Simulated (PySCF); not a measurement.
# C2H8BNO: core binding energies at several levels of theory

Aim: compute the core binding energies of C2H8BNO (`[BH2-]1COC[NH2+]1`) at several levels, and see how far they spread and what each costs.

Programs: PySCF 2.14.0, with density-fitted response routines of our own. Each step states its level of theory. These are calculated values for one molecule in the gas phase, unless marked as measured. Atoms count from 0, in the outputs and in this text.

### Step 1. The molecule as given

13 atoms, charge 0, multiplicity 1; geometry from: GFN2-xTB. The atoms were then displaced at random by about 0.01 Å, so the start is not that level's minimum.

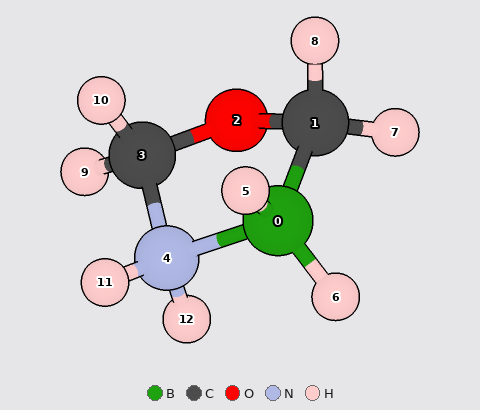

As it starts; boron green, carbon dark grey, oxygen red, nitrogen light blue, hydrogen pink, atoms numbered.

### Step 2. Relaxing the molecule at PBE0-D3(BJ)/def2-SVP

Job settings and geometry (Å):

```
{"job": {"xc": "PBE0", "basis": "def2-SVP", "d3": "d3bj", "grid": 1, "shake": 0.01, "kind": "geom"}, "charge": 0, "multiplicity": 1}
B      0.222580    -1.180390     0.096200
C      1.330560    -0.044250    -0.331440
O      0.595210     1.193730    -0.588260
C     -0.486190     1.177650     0.182920
N     -1.120470    -0.169550    -0.008990
H      0.280380    -1.512310     1.218860
H      0.054550    -2.034030    -0.691100
H      1.896980    -0.241340    -1.254720
H      2.074450     0.158720     0.475270
H     -1.183810     1.984910    -0.130110
H     -0.307540     1.278320     1.271930
H     -1.822120    -0.390560     0.694480
H     -1.528750    -0.237810    -0.945380
```

Started as:

```sh
OMP_NUM_THREADS=1 python probes_run.py task.json out
```

The driver reads the jobs from task.json and runs them one after another.

What it wrote:

```text
step   0  E = -235.39883407  max force = 0.033361
step   1  E = -235.40198428  max force = 0.013136
step   2  E = -235.40254328  max force = 0.004187
step   3  E = -235.40264594  max force = 0.001183
step   4  E = -235.40268058  max force = 0.000712
step   5  E = -235.40272456  max force = 0.001242
step   6  E = -235.40279222  max force = 0.001913
step   7  E = -235.40289071  max force = 0.002127
step   8  E = -235.40296545  max force = 0.001302
step   9  E = -235.40298067  max force = 0.000728
step  10  E = -235.40299462  max force = 0.000421
optimisation converged
```

It took 43 s on 1 thread of Arm Neoverse V1, shared host; peak memory 0.46 GiB.

Relaxation path:

| step | energy from step 0 (eV) | largest force component (eV/Å) |
| --- | --- | --- |
| 0 | 0.0000 | 1.7155 |
| 1 | -0.0857 | 0.6755 |
| 2 | -0.1009 | 0.2153 |
| 3 | -0.1037 | 0.0608 |
| 4 | -0.1047 | 0.0366 |
| 5 | -0.1059 | 0.0639 |
| 6 | -0.1077 | 0.0984 |
| 7 | -0.1104 | 0.1094 |
| 8 | -0.1124 | 0.0670 |
| 9 | -0.1128 | 0.0374 |
| 10 | -0.1132 | 0.0216 |

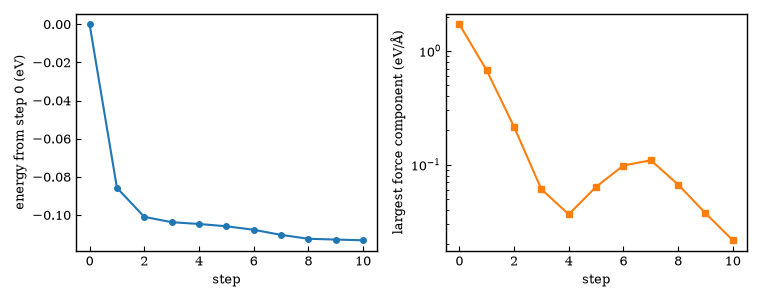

Energy and force, step by step.

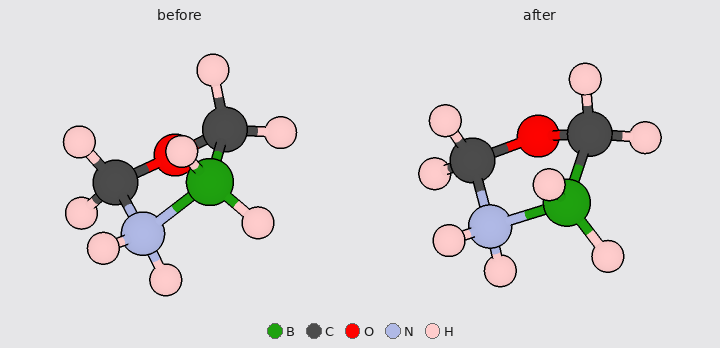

Before and after, at one scale.

Close pairs (by a distance rule), those that changed most:

| bond | before (Å) | after (Å) | change (Å) |
| --- | --- | --- | --- |
| B0–H5 | 1.172 | 1.225 | +0.053 |
| B0–H6 | 1.173 | 1.223 | +0.049 |
| B0–N4 | 1.684 | 1.648 | -0.036 |
| O2–C3 | 1.328 | 1.361 | +0.033 |
| C1–O2 | 1.463 | 1.447 | -0.015 |
| C3–N4 | 1.501 | 1.487 | -0.015 |
| C3–H9 | 1.112 | 1.102 | -0.010 |
| C1–H8 | 1.116 | 1.107 | -0.009 |

The end geometry stands in the next job.

| at the end point | value |
| --- | --- |
| point group (found at 0.08 Å tolerance) | C1 |
| rotational constants (GHz, main isotopes) | 6.959, 6.648, 3.884 |
| dipole moment (D) | 4.46 |

### Step 3. Core-electron binding energies: SCAN, X2C

Job settings and geometry (Å):

```
{"job": {"kind": "xps"}, "charge": 0, "multiplicity": 1}
B     -0.091042    -1.162040    -0.183056
C      1.296261    -0.304641    -0.361154
O      0.898648     1.086084    -0.409850
C     -0.183769     1.226498     0.403017
N     -1.105835     0.116528     0.045470
H     -0.148981    -1.841466     0.834197
H     -0.481071    -1.755291    -1.178275
H      1.849509    -0.498323    -1.290850
H      2.003890    -0.432918     0.479882
H     -0.646859     2.213850     0.245684
H      0.047641     1.093506     1.480658
H     -1.810898    -0.070411     0.757557
H     -1.585856     0.326955    -0.829929
```

With the program's defaults for keys left out, this is: delta-SCF UKS SCAN, pcX-2 on the ionised atom, pcseg-1 elsewhere, spin-free X2C.

What it wrote:

```text
ground state, core basis on atom 0 (B), 141 functions
  cycle   1  E = -235.72456372  |g| = 5.88e-01
  cycle   2  E = -235.60669900  |g| = 9.66e-01
  cycle   3  E = -235.80677041  |g| = 1.60e-01
  cycle   4  E = -235.81198862  |g| = 4.93e-02
  cycle   5  E = -235.81253150  |g| = 1.53e-02
  cycle   6  E = -235.81257980  |g| = 4.96e-03
  cycle   7  E = -235.81258507  |g| = 1.52e-03
  cycle   8  E = -235.81258523  |g| = 4.55e-04
  E(ground) = -235.82587935 Eh
hole in B 1s of atom 0
  cycle   1  E = -228.26827484  |g| = 1.17e+00
  cycle   2  E = -227.68875572  |g| = 1.49e+00
  cycle   3  E = -228.63755133  |g| = 2.97e-01
  cycle   4  E = -228.66483611  |g| = 1.99e-01
  cycle   5  E = -228.68015716  |g| = 3.70e-02
  cycle   6  E = -228.68057876  |g| = 1.79e-02
  cycle   7  E = -228.68069184  |g| = 8.77e-03
  cycle   8  E = -228.68073144  |g| = 2.31e-03
  cycle   9  E = -228.68073424  |g| = 1.48e-03
  cycle  10  E = -228.68073637  |g| = 5.08e-04
  cycle  11  E = -228.68073752  |g| = 1.02e-04
  E(ion) = -228.69482231 Eh   <S^2> = 0.7726   hole on atom = 1.000   binding energy = 194.046 eV
ground state, core basis on atom 1 (C), 141 functions
  cycle   1  E = -235.82112607  |g| = 5.67e-02
  cycle   2  E = -235.82113379  |g| = 1.20e-02
  cycle   3  E = -235.82111359  |g| = 1.59e-02
  cycle   4  E = -235.82116939  |g| = 2.87e-03
  cycle   5  E = -235.82117077  |g| = 6.97e-04
  cycle   6  E = -235.82116965  |g| = 1.02e-04
  E(ground) = -235.83288424 Eh
hole in C 1s of atom 1
  cycle   1  E = -224.57648054  |g| = 1.50e+00
  cycle   2  E = -223.61374071  |g| = 2.01e+00
  cycle   3  E = -225.07584695  |g| = 3.87e-01
  cycle   4  E = -225.12084035  |g| = 1.97e-01
  cycle   5  E = -225.13474573  |g| = 6.81e-02
  cycle   6  E = -225.13643835  |g| = 2.02e-02
  cycle   7  E = -225.13660046  |g| = 8.77e-03
  cycle   8  E = -225.13664708  |g| = 3.45e-03
  cycle   9  E = -225.13665802  |g| = 2.29e-03
  cycle  10  E = -225.13666233  |g| = 9.59e-04
  cycle  11  E = -225.13666271  |g| = 1.61e-04
  E(ion) = -225.14680955 Eh   <S^2> = 0.7747   hole on atom = 1.000   binding energy = 290.783 eV
ground state, core basis on atom 2 (O), 141 functions
  cycle   1  E = -235.84961368  |g| = 9.38e-02
  cycle   2  E = -235.84939883  |g| = 4.27e-02
  cycle   3  E = -235.84921254  |g| = 5.44e-02
  cycle   4  E = -235.84973606  |g| = 4.37e-03
  cycle   5  E = -235.84974091  |g| = 6.38e-04
  cycle   6  E = -235.84974126  |g| = 1.29e-04
  E(ground) = -235.85989553 Eh
hole in O 1s of atom 2
  cycle   1  E = -215.23761799  |g| = 2.23e+00
  cycle   2  E = -214.43816789  |g| = 2.39e+00
  cycle   3  E = -215.96854702  |g| = 4.97e-01
  cycle   4  E = -216.03979434  |g| = 2.00e-01
  cycle   5  E = -216.05720053  |g| = 7.69e-02
  cycle   6  E = -216.05950492  |g| = 1.62e-02
  cycle   7  E = -216.05961893  |g| = 6.12e-03
  cycle   8  E = -216.05963629  |g| = 1.72e-03
  cycle   9  E = -216.05963733  |g| = 7.26e-04
  cycle  10  E = -216.05963762  |g| = 2.12e-04
  E(ion) = -216.07040549 Eh   <S^2> = 0.7626   hole on atom = 1.000   binding energy = 538.499 eV
ground state, core basis on atom 3 (C), 141 functions
  cycle   1  E = -235.82367167  |g| = 7.45e-02
  cycle   2  E = -235.82257473  |g| = 9.20e-02
  cycle   3  E = -235.82398319  |g| = 2.63e-02
  cycle   4  E = -235.82411190  |g| = 1.93e-03
  cycle   5  E = -235.82411330  |g| = 7.56e-04
  cycle   6  E = -235.82411195  |g| = 8.07e-05
  E(ground) = -235.83536074 Eh
hole in C 1s of atom 3
  cycle   1  E = -224.47744976  |g| = 1.51e+00
  cycle   2  E = -221.62396558  |g| = 2.74e+00
  cycle   3  E = -224.85410503  |g| = 5.83e-01
  cycle   4  E = -224.97611515  |g| = 3.54e-01
  cycle   5  E = -225.02446889  |g| = 1.19e-01
  cycle   6  E = -225.02976704  |g| = 2.53e-02
  cycle   7  E = -225.03011310  |g| = 8.25e-03
  cycle   8  E = -225.03015106  |g| = 3.74e-03
  cycle   9  E = -225.03016002  |g| = 2.37e-03
  cycle  10  E = -225.03016356  |g| = 1.34e-03
  cycle  11  E = -225.03016554  |g| = 5.87e-04
  cycle  12  E = -225.03016378  |g| = 1.07e-04
  E(ion) = -225.04085878 Eh   <S^2> = 0.7736   hole on atom = 1.000   binding energy = 293.733 eV
ground state, core basis on atom 4 (N), 141 functions
  cycle   1  E = -235.83269124  |g| = 7.35e-02
  cycle   2  E = -235.83267212  |g| = 1.95e-02
  cycle   3  E = -235.83262359  |g| = 2.53e-02
  cycle   4  E = -235.83274902  |g| = 3.13e-03
  cycle   5  E = -235.83275068  |g| = 6.23e-04
  cycle   6  E = -235.83275177  |g| = 1.53e-04
  E(ground) = -235.84269071 Eh
hole in N 1s of atom 4
  cycle   1  E = -220.16768427  |g| = 1.86e+00
  cycle   2  E = -218.92213988  |g| = 2.40e+00
  cycle   3  E = -220.69735530  |g| = 6.40e-01
  cycle   4  E = -220.76780152  |g| = 4.90e-01
  cycle   5  E = -220.85738470  |g| = 9.44e-02
  cycle   6  E = -220.86050051  |g| = 3.18e-02
  cycle   7  E = -220.86097795  |g| = 7.75e-03
  cycle   8  E = -220.86101112  |g| = 1.85e-03
  cycle   9  E = -220.86101363  |g| = 7.44e-04
  cycle  10  E = -220.86101413  |g| = 2.35e-04
  E(ion) = -220.87067891 Eh   <S^2> = 0.7669   hole on atom = 1.000   binding energy = 407.409 eV
```

It took 35 s on 1 thread of Arm Neoverse V1, shared host; peak memory 0.52 GiB.

The holes in one table. −ε is the ground-state orbital energy:

| hole | stands for | environment | ΔSCF (eV) | −ε (eV) | ⟨S²⟩ |
| --- | --- | --- | --- | --- | --- |
| B1s on B0 | B0 | boron bonded to C, N, 2 H, in a 5-membered ring | 194.05 | 178.3 | 0.773 |
| C1s on C1 | C1 | sp3 CH2 bonded to B and O | 290.78 | 273.6 | 0.775 |
| O1s on O2 | O2 | ether oxygen | 538.50 | 516.9 | 0.763 |
| C1s on C3 | C3 | sp3 CH2 bonded to N and O | 293.73 | 276.4 | 0.774 |
| N1s on N4 | N4 | donor nitrogen of a Lewis adduct | 407.41 | 388.1 | 0.767 |

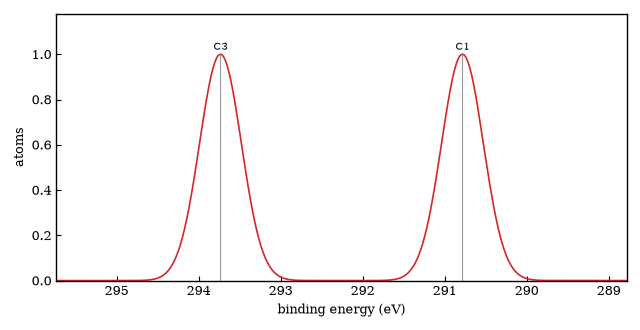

The C1s photoelectron lines, weighted by the number of atoms. Lines are broadened to a width of 0.60 eV (Gaussian).

### Step 4. Core-electron binding energies: B3LYP, X2C

Settings changed since step 3:

```diff
@@ -1,2 +1,2 @@
-{"job": {"kind": "xps"}, "charge": 0, "multiplicity": 1}
+{"job": {"kind": "xps", "xc": "B3LYP"}, "charge": 0, "multiplicity": 1}
 B     -0.091042    -1.162040    -0.183056
```

Level: delta-SCF UKS B3LYP, pcX-2 on the ionised atom, pcseg-1 elsewhere, spin-free X2C.

What it wrote:

```text
ground state, core basis on atom 0 (B), 141 functions
  cycle   1  E = -235.84967811  |g| = 5.98e-01
  cycle   2  E = -235.76512333  |g| = 9.12e-01
  cycle   3  E = -235.93174931  |g| = 1.21e-01
  cycle   4  E = -235.93472613  |g| = 3.81e-02
  cycle   5  E = -235.93508061  |g| = 1.02e-02
  cycle   6  E = -235.93510244  |g| = 3.30e-03
  cycle   7  E = -235.93510497  |g| = 4.45e-04
  E(ground) = -235.93510817 Eh
hole in B 1s of atom 0
  cycle   1  E = -228.37333352  |g| = 1.18e+00
  cycle   2  E = -228.00495567  |g| = 1.34e+00
  cycle   3  E = -228.76237687  |g| = 2.54e-01
  cycle   4  E = -228.78541024  |g| = 1.45e-01
  cycle   5  E = -228.79349514  |g| = 2.26e-02
  cycle   6  E = -228.79369283  |g| = 8.53e-03
  cycle   7  E = -228.79372270  |g| = 2.62e-03
  cycle   8  E = -228.79372643  |g| = 9.99e-04
  cycle   9  E = -228.79372702  |g| = 5.23e-04
  cycle  10  E = -228.79372702  |g| = 1.07e-04
  E(ion) = -228.79379826 Eh   <S^2> = 0.7595   hole on atom = 1.000   binding energy = 194.325 eV
ground state, core basis on atom 1 (C), 141 functions
  cycle   1  E = -235.94096370  |g| = 4.41e-02
  cycle   2  E = -235.94092882  |g| = 2.25e-02
  cycle   3  E = -235.94099454  |g| = 1.53e-02
  cycle   4  E = -235.94104855  |g| = 2.45e-03
  cycle   5  E = -235.94104944  |g| = 3.73e-04
  E(ground) = -235.94100968 Eh
hole in C 1s of atom 1
  cycle   1  E = -224.69902094  |g| = 1.51e+00
  cycle   2  E = -223.97142922  |g| = 1.90e+00
  cycle   3  E = -225.20877509  |g| = 3.35e-01
  cycle   4  E = -225.23999549  |g| = 1.88e-01
  cycle   5  E = -225.25283213  |g| = 3.94e-02
  cycle   6  E = -225.25341229  |g| = 1.12e-02
  cycle   7  E = -225.25346646  |g| = 3.00e-03
  cycle   8  E = -225.25347245  |g| = 1.34e-03
  cycle   9  E = -225.25347391  |g| = 7.51e-04
  cycle  10  E = -225.25347377  |g| = 1.80e-04
  E(ion) = -225.25337811 Eh   <S^2> = 0.7616   hole on atom = 1.000   binding energy = 290.825 eV
ground state, core basis on atom 2 (O), 141 functions
  cycle   1  E = -235.96874188  |g| = 6.67e-02
  cycle   2  E = -235.96861300  |g| = 3.65e-02
  cycle   3  E = -235.96864017  |g| = 3.44e-02
  cycle   4  E = -235.96883485  |g| = 2.29e-03
  cycle   5  E = -235.96883687  |g| = 4.33e-04
  E(ground) = -235.96893590 Eh
hole in O 1s of atom 2
  cycle   1  E = -215.37181506  |g| = 2.24e+00
  cycle   2  E = -214.87997500  |g| = 2.26e+00
  cycle   3  E = -216.14709281  |g| = 3.62e-01
  cycle   4  E = -216.18223246  |g| = 1.14e-01
  cycle   5  E = -216.18685062  |g| = 4.68e-02
  cycle   6  E = -216.18771101  |g| = 5.32e-03
  cycle   7  E = -216.18772561  |g| = 1.68e-03
  cycle   8  E = -216.18772726  |g| = 4.44e-04
  E(ion) = -216.18782601 Eh   <S^2> = 0.7573   hole on atom = 1.000   binding energy = 538.271 eV
ground state, core basis on atom 3 (C), 141 functions
  cycle   1  E = -235.94323393  |g| = 5.74e-02
  cycle   2  E = -235.94278622  |g| = 6.48e-02
  cycle   3  E = -235.94350446  |g| = 1.58e-02
  cycle   4  E = -235.94354141  |g| = 5.39e-03
  cycle   5  E = -235.94354889  |g| = 2.11e-04
  E(ground) = -235.94349723 Eh
hole in C 1s of atom 3
  cycle   1  E = -224.60009068  |g| = 1.51e+00
  cycle   2  E = -222.84460530  |g| = 2.42e+00
  cycle   3  E = -225.05347794  |g| = 4.30e-01
  cycle   4  E = -225.11794597  |g| = 2.53e-01
  cycle   5  E = -225.14365514  |g| = 7.89e-02
  cycle   6  E = -225.14611751  |g| = 2.17e-02
  cycle   7  E = -225.14632093  |g| = 6.83e-03
  cycle   8  E = -225.14633991  |g| = 2.39e-03
  cycle   9  E = -225.14634345  |g| = 8.96e-04
  cycle  10  E = -225.14634405  |g| = 4.20e-04
  E(ion) = -225.14630957 Eh   <S^2> = 0.7616   hole on atom = 1.000   binding energy = 293.806 eV
ground state, core basis on atom 4 (N), 141 functions
  cycle   1  E = -235.95086649  |g| = 5.43e-02
  cycle   2  E = -235.95079368  |g| = 2.79e-02
  cycle   3  E = -235.95084069  |g| = 2.31e-02
  cycle   4  E = -235.95094178  |g| = 1.79e-03
  cycle   5  E = -235.95094218  |g| = 3.30e-04
  E(ground) = -235.95085378 Eh
hole in N 1s of atom 4
  cycle   1  E = -220.29593332  |g| = 1.87e+00
  cycle   2  E = -219.56269973  |g| = 2.17e+00
  cycle   3  E = -220.90788981  |g| = 4.49e-01
  cycle   4  E = -220.93985413  |g| = 3.36e-01
  cycle   5  E = -220.98122365  |g| = 4.67e-02
  cycle   6  E = -220.98197504  |g| = 1.29e-02
  cycle   7  E = -220.98205065  |g| = 2.95e-03
  cycle   8  E = -220.98205606  |g| = 7.98e-04
  cycle   9  E = -220.98205637  |g| = 3.93e-04
  E(ion) = -220.98200168 Eh   <S^2> = 0.7594   hole on atom = 1.000   binding energy = 407.323 eV
```

Run time: 32 s. Hardware: 1 thread of Arm Neoverse V1, shared host; peak memory 0.55 GiB.

The holes in one table. −ε is the ground-state orbital energy:

| hole | stands for | environment | ΔSCF (eV) | −ε (eV) | ⟨S²⟩ |
| --- | --- | --- | --- | --- | --- |
| B1s on B0 | B0 | boron bonded to C, N, 2 H, in a 5-membered ring | 194.32 | 182.1 | 0.759 |
| C1s on C1 | C1 | sp3 CH2 bonded to B and O | 290.83 | 277.0 | 0.762 |
| O1s on O2 | O2 | ether oxygen | 538.27 | 521.1 | 0.757 |
| C1s on C3 | C3 | sp3 CH2 bonded to N and O | 293.81 | 279.8 | 0.762 |
| N1s on N4 | N4 | donor nitrogen of a Lewis adduct | 407.32 | 391.9 | 0.759 |

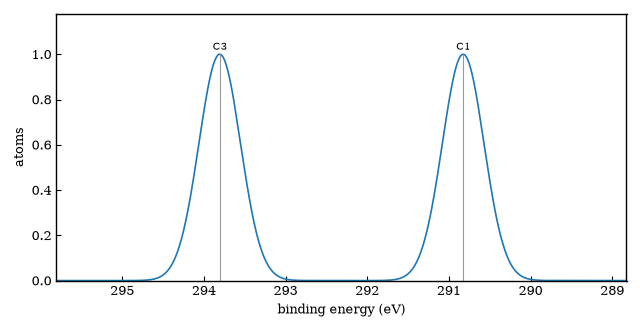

The C1s photoelectron lines, weighted by the number of atoms. Lines are broadened to a width of 0.60 eV (Gaussian).

### Step 5. Core holes by ΔSCF: PBE0, X2C

Settings changed since step 4:

```diff
@@ -1,2 +1,2 @@
-{"job": {"kind": "xps", "xc": "B3LYP"}, "charge": 0, "multiplicity": 1}
+{"job": {"kind": "xps", "xc": "PBE0"}, "charge": 0, "multiplicity": 1}
 B     -0.091042    -1.162040    -0.183056
```

With the program's defaults for keys left out, this is: delta-SCF UKS PBE0, pcX-2 on the ionised atom, pcseg-1 elsewhere, spin-free X2C.

What it wrote:

```text
ground state, core basis on atom 0 (B), 141 functions
  cycle   1  E = -235.57225066  |g| = 5.58e-01
  cycle   2  E = -235.52653769  |g| = 7.72e-01
  cycle   3  E = -235.64545358  |g| = 1.04e-01
  cycle   4  E = -235.64762925  |g| = 3.13e-02
  cycle   5  E = -235.64787218  |g| = 7.41e-03
  cycle   6  E = -235.64788394  |g| = 2.31e-03
  cycle   7  E = -235.64788488  |g| = 2.89e-04
  E(ground) = -235.64783777 Eh
hole in B 1s of atom 0
  cycle   1  E = -228.11355211  |g| = 1.18e+00
  cycle   2  E = -227.86183803  |g| = 1.23e+00
  cycle   3  E = -228.50384854  |g| = 2.41e-01
  cycle   4  E = -228.52637208  |g| = 1.22e-01
  cycle   5  E = -228.53207738  |g| = 1.98e-02
  cycle   6  E = -228.53223693  |g| = 6.75e-03
  cycle   7  E = -228.53225671  |g| = 2.56e-03
  cycle   8  E = -228.53226152  |g| = 9.92e-04
  cycle   9  E = -228.53226253  |g| = 5.54e-04
  cycle  10  E = -228.53226281  |g| = 1.11e-04
  E(ion) = -228.53226956 Eh   <S^2> = 0.7642   hole on atom = 1.000   binding energy = 193.624 eV
ground state, core basis on atom 1 (C), 141 functions
  cycle   1  E = -235.65478423  |g| = 5.89e-02
  cycle   2  E = -235.65477748  |g| = 1.70e-02
  cycle   3  E = -235.65478641  |g| = 1.59e-02
  cycle   4  E = -235.65484521  |g| = 1.22e-03
  cycle   5  E = -235.65484403  |g| = 3.45e-04
  E(ground) = -235.65485162 Eh
hole in C 1s of atom 1
  cycle   1  E = -224.43349104  |g| = 1.51e+00
  cycle   2  E = -223.87659127  |g| = 1.76e+00
  cycle   3  E = -224.94539831  |g| = 3.23e-01
  cycle   4  E = -224.97635811  |g| = 1.66e-01
  cycle   5  E = -224.98649880  |g| = 3.36e-02
  cycle   6  E = -224.98693704  |g| = 9.27e-03
  cycle   7  E = -224.98697743  |g| = 3.01e-03
  cycle   8  E = -224.98698555  |g| = 1.37e-03
  cycle   9  E = -224.98698783  |g| = 7.47e-04
  cycle  10  E = -224.98698814  |g| = 1.90e-04
  E(ion) = -224.98696101 Eh   <S^2> = 0.7656   hole on atom = 1.000   binding energy = 290.288 eV
ground state, core basis on atom 2 (O), 141 functions
  cycle   1  E = -235.68299425  |g| = 9.07e-02
  cycle   2  E = -235.68288684  |g| = 3.59e-02
  cycle   3  E = -235.68284777  |g| = 3.95e-02
  cycle   4  E = -235.68311023  |g| = 2.64e-03
  cycle   5  E = -235.68311132  |g| = 3.86e-04
  E(ground) = -235.68322436 Eh
hole in O 1s of atom 2
  cycle   1  E = -215.10028026  |g| = 2.24e+00
  cycle   2  E = -214.74443834  |g| = 2.14e+00
  cycle   3  E = -215.88288870  |g| = 3.39e-01
  cycle   4  E = -215.91453816  |g| = 9.60e-02
  cycle   5  E = -215.91778448  |g| = 3.86e-02
  cycle   6  E = -215.91837705  |g| = 4.34e-03
  cycle   7  E = -215.91838742  |g| = 1.54e-03
  cycle   8  E = -215.91838861  |g| = 4.81e-04
  E(ion) = -215.91845826 Eh   <S^2> = 0.7587   hole on atom = 1.000   binding energy = 537.827 eV
ground state, core basis on atom 3 (C), 141 functions
  cycle   1  E = -235.65708561  |g| = 7.47e-02
  cycle   2  E = -235.65654717  |g| = 7.34e-02
  cycle   3  E = -235.65742626  |g| = 2.23e-02
  cycle   4  E = -235.65751325  |g| = 4.35e-03
  cycle   5  E = -235.65751651  |g| = 2.45e-04
  E(ground) = -235.65748154 Eh
hole in C 1s of atom 3
  cycle   1  E = -224.33688101  |g| = 1.51e+00
  cycle   2  E = -223.13011106  |g| = 2.15e+00
  cycle   3  E = -224.81177722  |g| = 3.80e-01
  cycle   4  E = -224.86519702  |g| = 1.88e-01
  cycle   5  E = -224.87945150  |g| = 6.65e-02
  cycle   6  E = -224.88122794  |g| = 1.71e-02
  cycle   7  E = -224.88135621  |g| = 5.19e-03
  cycle   8  E = -224.88137084  |g| = 2.06e-03
  cycle   9  E = -224.88137485  |g| = 9.48e-04
  cycle  10  E = -224.88137586  |g| = 3.62e-04
  E(ion) = -224.88134238 Eh   <S^2> = 0.7654   hole on atom = 1.000   binding energy = 293.234 eV
ground state, core basis on atom 4 (N), 141 functions
  cycle   1  E = -235.66485511  |g| = 7.40e-02
  cycle   2  E = -235.66480869  |g| = 2.56e-02
  cycle   3  E = -235.66480939  |g| = 2.58e-02
  cycle   4  E = -235.66493668  |g| = 2.04e-03
  cycle   5  E = -235.66493707  |g| = 2.79e-04
  E(ground) = -235.66487634 Eh
hole in N 1s of atom 4
  cycle   1  E = -220.02439521  |g| = 1.87e+00
  cycle   2  E = -219.47176202  |g| = 2.03e+00
  cycle   3  E = -220.65171052  |g| = 4.05e-01
  cycle   4  E = -220.68352523  |g| = 2.73e-01
  cycle   5  E = -220.71101425  |g| = 3.92e-02
  cycle   6  E = -220.71155896  |g| = 9.48e-03
  cycle   7  E = -220.71160164  |g| = 2.71e-03
  cycle   8  E = -220.71160655  |g| = 8.25e-04
  cycle   9  E = -220.71160748  |g| = 3.55e-04
  E(ion) = -220.71157064 Eh   <S^2> = 0.7615   hole on atom = 1.000   binding energy = 406.900 eV
```

It took 31 s on 1 thread of Arm Neoverse V1, shared host; peak memory 0.55 GiB.

The holes in one table. −ε is the ground-state orbital energy:

| hole | stands for | environment | ΔSCF (eV) | −ε (eV) | ⟨S²⟩ |
| --- | --- | --- | --- | --- | --- |
| B1s on B0 | B0 | boron bonded to C, N, 2 H, in a 5-membered ring | 193.62 | 182.9 | 0.764 |
| C1s on C1 | C1 | sp3 CH2 bonded to B and O | 290.29 | 278.4 | 0.766 |
| O1s on O2 | O2 | ether oxygen | 537.83 | 523.3 | 0.759 |
| C1s on C3 | C3 | sp3 CH2 bonded to N and O | 293.23 | 281.1 | 0.765 |
| N1s on N4 | N4 | donor nitrogen of a Lewis adduct | 406.90 | 393.7 | 0.762 |

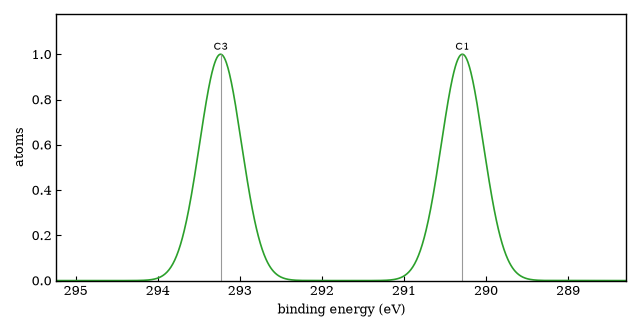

The C1s photoelectron lines, weighted by the number of atoms. Lines are broadened to a width of 0.60 eV (Gaussian).

(Part 1 of 3 ends here.)
